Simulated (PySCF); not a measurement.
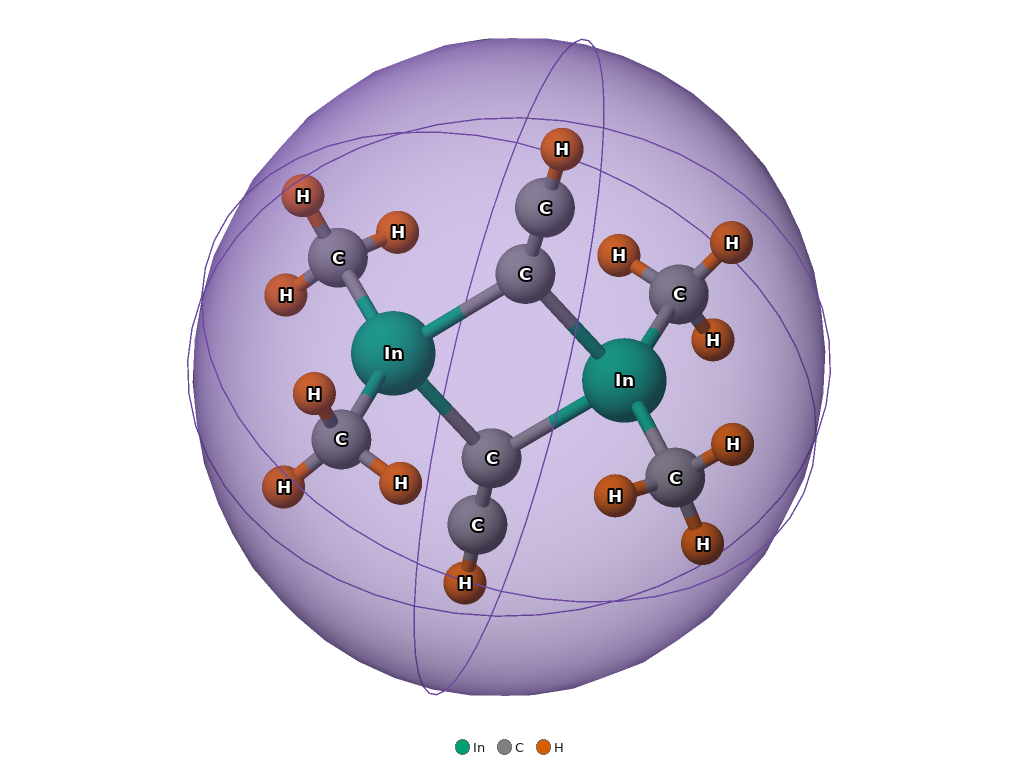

The ellipsoid shows the static dipole polarisability: its half-axes are proportional to the principal values. The geometry was computed by an optimisation with PBE0-D3(BJ)/def2-SVP. No frequency run is at hand to confirm it as a minimum. Method: CAM-B3LYP/def2-SVPD, core potentials on In (PySCF 2.14.0).

How large and how anisotropic is the polarisability?

Answer. Principal values 162.5, 168.5, 172.7 bohr³; mean 167.9 bohr³ (24.88 Å³); anisotropy 8.9 bohr³, so the longest axis is 1.06 times the shortest.

The TDDFT CAM-B3LYP/def2-SVPD run behind this (24 atoms in its input) took 76 s of wall time on 2 threads of AMD EPYC 9R45, with a peak memory of 2.9 GiB. The host was shared with other jobs, which can slow a run.
